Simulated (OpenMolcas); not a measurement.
## Run report: Pr⁴⁺ complex, multiconfigurational calculation

System: Pr⁴⁺ with 4 ligands (F; tetrahedron, 2.14 Å), with no charges around it.
Method: state-averaged SS-CASPT2, IPEA shift 0.25, imaginary shift 0.1 hartree, closed shells 5s 5p of the metal and the valence shells of the ligands correlated, active space 1 electron in the shell 4f, basis ANO-RCC-VDZP on the metal and ANO-RCC-VDZP on the ligands, DKH2 scalar Hamiltonian, spin-orbit coupling by RASSI with atomic mean-field integrals (OpenMolcas).

**Summary**

- outcome: converged
- energy of the lowest spin-free term: −9629.37581 hartree
- energy of the lowest spin-orbit level: −9629.38311 hartree
- CASPT2 correlation energy: −1.1376 hartree
- largest spread among components of a term: 17.9 cm⁻¹
- lowest reference weight: 0.757
- hardware: 1 thread of Intel Xeon (Sapphire Rapids), 16 GiB of memory available, shared host
- wall time: 37 s
- peak memory: 0.6 GiB

**Remarks**

Caveats: covalent bonds, ligand orbitals missing from the active space; distances are set from ionic radii, not optimised.

**Input**
```
&GATEWAY
Coord
5

Pr 0.0 0.0 0.0
F 1.235530 1.235530 1.235530
F 1.235530 -1.235530 -1.235530
F -1.235530 1.235530 -1.235530
F -1.235530 -1.235530 1.235530
Basis=Pr.ANO-RCC-VDZP,F.ANO-RCC-VDZP
Group=NoSym
NoMove
AngMom=0.0 0.0 0.0
AMFI
RICD
&SEWARD
&RASSCF
FileOrb=start.orb
Symmetry=1
Spin=2
nActEl=1 0 0
Inactive=47
Ras2=7
CIRoot=7 7 1
SDav=7
CIMx=300
Iter=150 100
PrWF=0.3
OrbListing=Nothing
MaxOrb=0
LevShft=1.0
>>> COPY $Project.JobIph JOB001
&RASSI
NrOfJobIphs=1 7
1 2 3 4 5 6 7
IphNames
JOB001
EJob
SpinOrbit
DIPRint=1.0
SOCoupling=1000.0
Subsets=2
Property=9
'ANGMOM' 1 'ANGMOM' 2 'ANGMOM' 3 'MLTPL  1' 1 'MLTPL  1' 2 'MLTPL  1' 3
'AMFI' 1 'AMFI' 2 'AMFI' 3
SOProperty=3
'ANGMOM' 1 'ANGMOM' 2 'ANGMOM' 3
>>> COPY JOB001 $Project.JobIph
&CASPT2
Multistate=7 1 2 3 4 5 6 7
NoMult
Frozen=27
IPEA=0.25
Imaginary=0.1
MaxIter=60
WThr=0.0 0.3 0.05
PrWF=0.5
NoMix
```

The file start.orb holds starting orbitals from an earlier step. A driver script formed the levels outside the program, from RASSI's spin-orbit matrix and the CASPT2 energies (for multi-state variants, the effective Hamiltonian), averaged over the components of each term or state. The log and the time are those of the CASPT2 step.

Launched with:
```bash
OMP_NUM_THREADS=1 MOLCAS_MEM=2457 MOLCAS_PROJECT=a pymolcas a.inp > a.log  # once for each step of the input, in one work folder
```

**Output (extracts)**
```
--- CASPT2 ---
Orbital specifications:
      -----------------------

      Symmetry species                           1
                                                 a
      Frozen orbitals                           27
      Inactive orbitals                         20
      Active orbitals                            7
      Secondary orbitals                        70
      Deleted orbitals                           0
      Number of basis functions                124
Type of calculation                        SS-CASPT2
      Fock operator                              state-specific
      IPEA shift                                 0.25
      Real shift                                 0.00
      Imaginary shift                            0.10
      The input orbitals will be transformed to quasi-canonical
Reference energy:       -9628.2381876520
      E2 (Non-variational):      -1.1365144376
      Shift correction:          -0.0011366626
      E2 (Variational):          -1.1376511002
      Total energy:           -9629.3758387523
      Residual norm:              0.0000003440
      Reference weight:           0.75678
      Contributions to the CASPT2 correlation energy
      Active & Virtual Only:          0.0000000005
      One Inactive Excited:          -0.0276088236
      Two Inactive Excited:          -1.1089056145
Reference energy:       -9628.2381876520
      E2 (Non-variational):      -1.1365143857
      Shift correction:          -0.0011365793
      E2 (Variational):          -1.1376509650
      Total energy:           -9629.3758386171
      Residual norm:              0.0000003442
      Reference weight:           0.75678
      Contributions to the CASPT2 correlation energy
      Active & Virtual Only:          0.0000000005
      One Inactive Excited:          -0.0276087830
      Two Inactive Excited:          -1.1089056033
::    CASPT2 Root  1     Total energy:  -9629.37583875
::    CASPT2 Root  2     Total energy:  -9629.37583862
::    CASPT2 Root  3     Total energy:  -9629.37575733
::    CASPT2 Root  4     Total energy:  -9629.37361004
::    CASPT2 Root  5     Total energy:  -9629.37357607
::    CASPT2 Root  6     Total energy:  -9629.37360657
::    CASPT2 Root  7     Total energy:  -9629.36395971
```

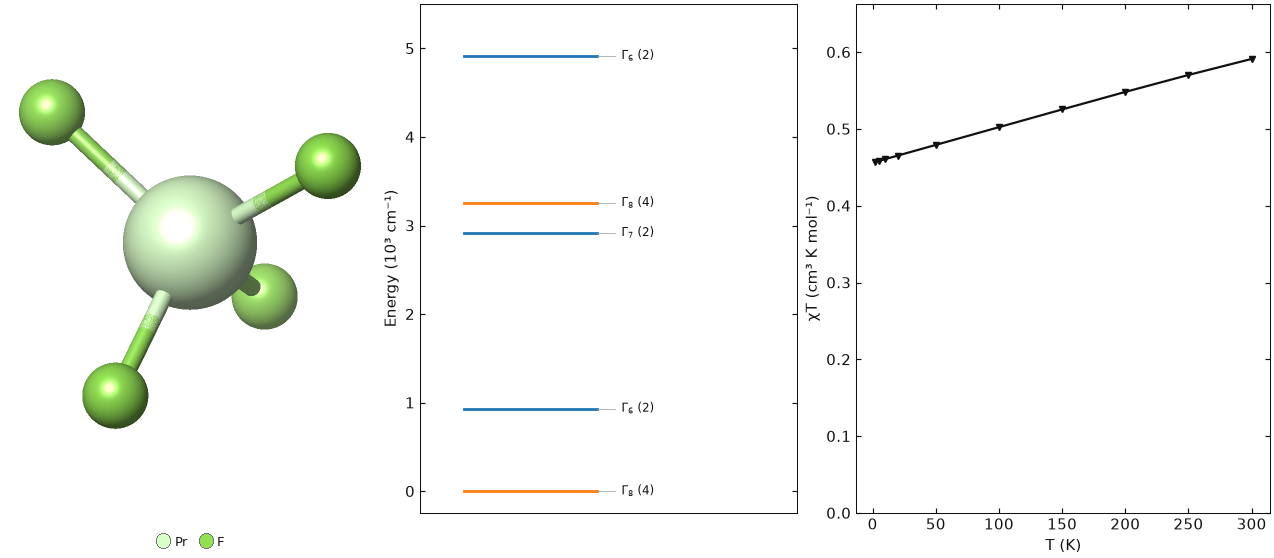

Pr⁴⁺ (4f) with 4 ligands, F⁻, at 2.14 Å (arrangement: tetrahedron, Td), and its levels and susceptibility. Labels give the representation in O, Td, D4 or D3 as the site allows (double group for half-integer spin) where it could be assigned and, in brackets, the degeneracy; spin-free states, where drawn, share the zero of the spin-orbit levels. Powder susceptibility by Van Vleck's formula. The ground level is Γ₈, 4-fold degenerate, 100 % from states of spin multiplicity 2, effective J = 2.51, with |mJ| = 1/2 the largest share (50 %). The next level lies at 933 cm⁻¹ (Γ₆). The lowest J multiplet spreads over 933 cm⁻¹. χT is 0.457 cm³ K mol⁻¹ at 2 K and 0.591 at 300 K, an effective moment of 2.17 μB.
